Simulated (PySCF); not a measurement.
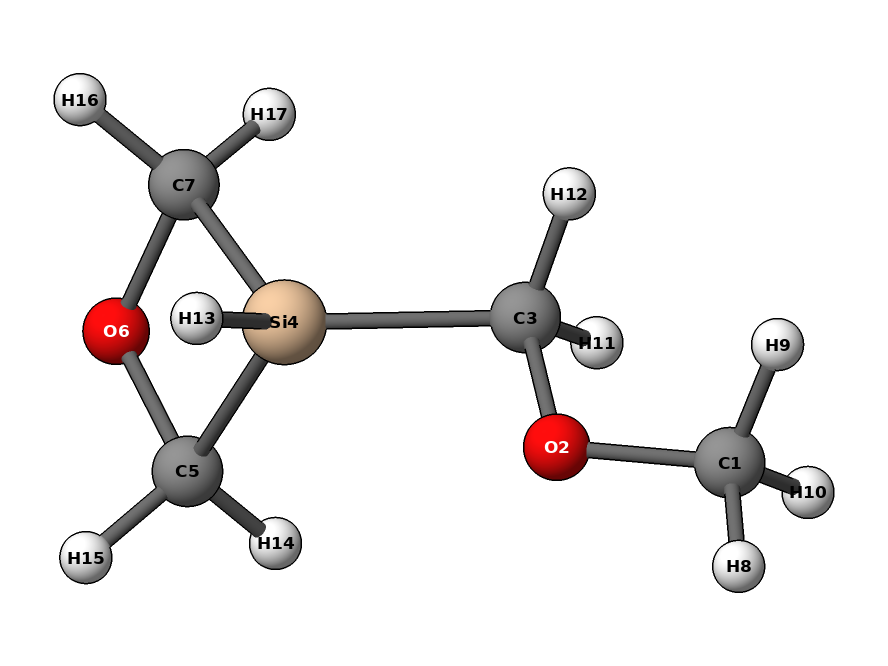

The questions are on isotropic NMR shieldings of the C atoms. Computed geometry: GFN2-xTB optimisation. No frequency run is at hand to confirm it as a minimum. Level of theory: GIAO PBE0/pcSseg-1 NMR shielding, non-relativistic, gas phase (PySCF 2.14.0).

### Which C atom is the most shielded (lowest chemical shift)?

C1 (121.3 ppm).

### Which C atom is the least shielded (highest chemical shift)?

C5 (115.4 ppm).

### How wide is the range of C shifts?

5.9 ppm.

Give the isotropic NMR shieldings of the C atoms atom by atom.

```json
{"atom": "C1", "σ (ppm)": "121.3"}
{"atom": "C3", "σ (ppm)": "119.6"}
{"atom": "C5", "σ (ppm)": "115.4"}
{"atom": "C7", "σ (ppm)": "118.6"}
```

The geometry is semi-empirical. Around Si such bond lengths and angles can be off by a tenth of an ångström or more and by several degrees, and values that hang on the shape move with them.

Timing: the PBE0/pcSseg-1 NMR shielding run behind this (17 atoms in its input) took 60 s of wall time on one thread of Intel Xeon at 2.5 GHz, with a peak memory of 0.8 GiB. The host was shared with other jobs.
